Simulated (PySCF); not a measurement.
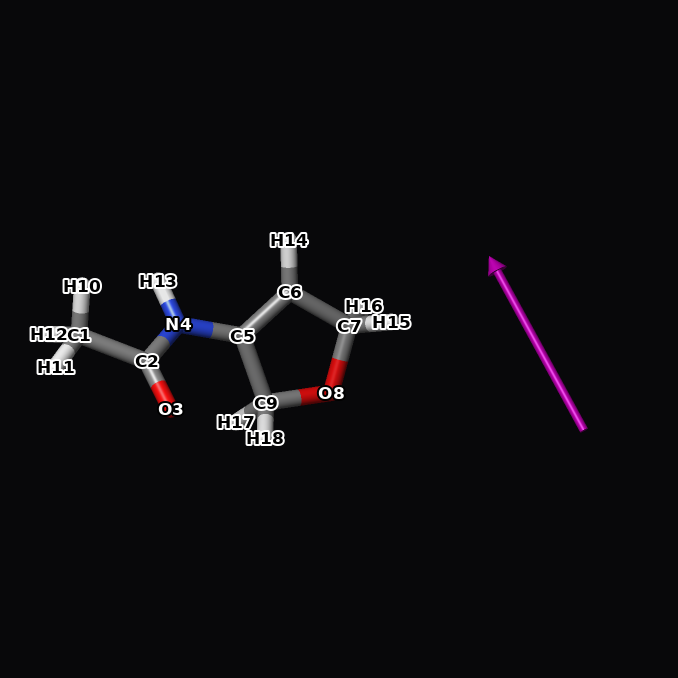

The arrow beside the molecule shows the direction of the dipole moment, from the negative to the positive end (its length means nothing). Geometry: an image of a reaction path computed with GFN2-xTB, not a minimum. Level of theory: PBE0/pcSseg-1, gas phase (PySCF 2.14.0).

How large is the dipole moment?

4.85 D; it points from the side of H18 to the side of H10 (the outermost atoms at the two ends).

The PBE0/pcSseg-1 NMR shielding run behind this (18 atoms in its input) needed 47 s of wall time on one thread of Arm Neoverse N1, with a peak memory of 0.9 GiB. The host was shared, so the time is rough.
